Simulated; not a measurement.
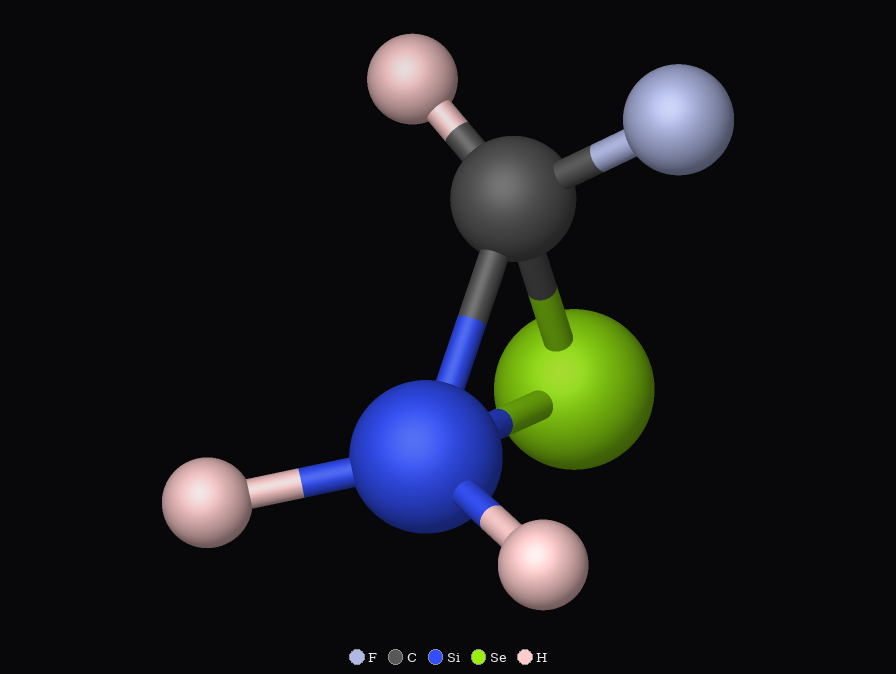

Starting geometry of the run.

Input file:

```yaml
crystal:
  periodic: [false, false, false]
  atoms:
    - {symbol: F, position_ang: [-1.621086, -0.733432, 0.833941]}
    - {symbol: C, position_ang: [-0.555068, -0.729144, -0.011534]}
    - {symbol: Si, position_ang: [0.697863, 0.637509, 0.088881]}
    - {symbol: Se, position_ang: [-0.745236, 0.482362, -1.604025]}
    - {symbol: H, position_ang: [-0.313103, -1.741837, -0.320942]}
    - {symbol: H, position_ang: [0.468904, 1.671318, 1.119767]}
    - {symbol: H, position_ang: [2.129026, 0.345225, -0.151688]}
basis:
  gaussian: {orbitals: "6-31G*"}
hamiltonian: {xc: {name: r2SCAN}, dispersion: rvv10}
md: {timestep: 1 fs, n_steps: 30, ensemble: nvt_langevin, temperature: 1000, initial_velocities: maxwell_boltzmann, friction: 0.01, seed: 372}
```

It was started with:

```sh
dft run in.yaml --threads 2 --pin off --events-out ev --progress --plain --max-ram 4352MiB
```

What the program printed (its end):

```
mean field -77014.63270423 eV, -2830.2355494875 hartree, gradient 9.1e-6 eV, S^2 0.000000; 1 other end points of the search recorded, 0 dependent functions left out
the calculation of the forces begins
reference -77014.63271300 eV, -2830.2355498097 hartree; 33, 33 occupied and 57, 57 virtual orbitals, 997 factors
md step    30: t =    30.00 fs  T =   809.0 K  F+E_penalty+E_count = -77014.63270423 eV  E_kin = 0.732009 eV  (49 SCF iters)
Total energy: -77014.63271300 eV, -2830.2355498097 hartree
Atom 0 at    -1.738316    -0.732558     0.690179 Å, force    -3.076463     0.380748     2.594767 eV/Å
Atom 1 at    -0.577540    -0.713800     0.145409 Å, force     2.363338     1.276986    -1.915713 eV/Å
Atom 2 at     0.701951     0.700516     0.106519 Å, force     0.321774     0.256462     0.272504 eV/Å
Atom 3 at    -0.725591     0.397383    -1.594882 Å, force     0.262704     0.240509    -0.191737 eV/Å
Atom 4 at    -0.310684    -1.708339    -0.064138 Å, force     0.931119    -1.443521    -0.532225 eV/Å
Atom 5 at     0.756105     1.852366     1.137594 Å, force    -0.345488    -0.702495    -0.681063 eV/Å
Atom 6 at     2.114181     0.351893    -0.333724 Å, force    -0.456985    -0.008688     0.453468 eV/Å
Dipole moment:     0.318462    -0.093721     0.276219 e Å
```

The calculation finished and met its thresholds.

The calculation behind this (7 atoms in its input) took 97 s (wall time) on 2 threads of AMD EPYC 7B13. The host was shared with other jobs. The program was a development build.
